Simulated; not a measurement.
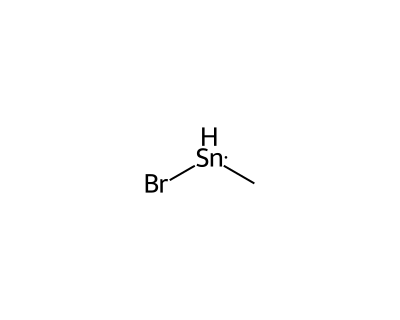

(Drawn from a calculation with the program.)

Skeletal drawing of a molecule. State: neutral, doublet.

Give its SMILES.

Answer. [CH3][SnH][Br]

What is the molecular formula?

Answer. CH4BrSn.

An optimisation with PBE0-D4/def2-TZVP gave a structure of which point group?

Answer. C1.

A run of the PBE0-D4/def2-TZVP relaxation behind this (7 atoms in its input) needed 41 s of wall time on 2 threads of AMD EPYC 7R13. The host was shared, and the program was a development build.
